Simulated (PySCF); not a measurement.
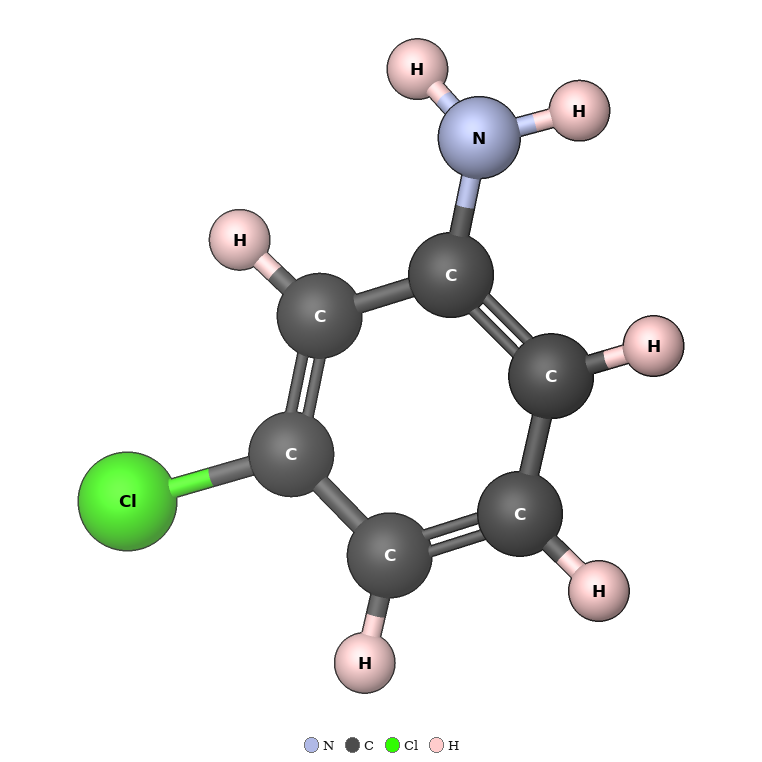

Orthographic view. Atoms fade into the background with distance from the viewer. The computed structure is the end point of a PBE0-D3(BJ)/def2-TZVP optimisation. No frequency run is at hand to confirm it as a minimum.

> Write the InChI string.

InChI=1S/C6H6ClN/c7-5-2-1-3-6(8)4-5/h1-4H,8H2

Timing: the PBE0-D3(BJ)/def2-TZVP geometry optimisation behind this (14 atoms in its input) took 5.7 min on one thread of Arm Neoverse V2, with a peak memory of 1.7 GiB. The host was shared with other jobs.
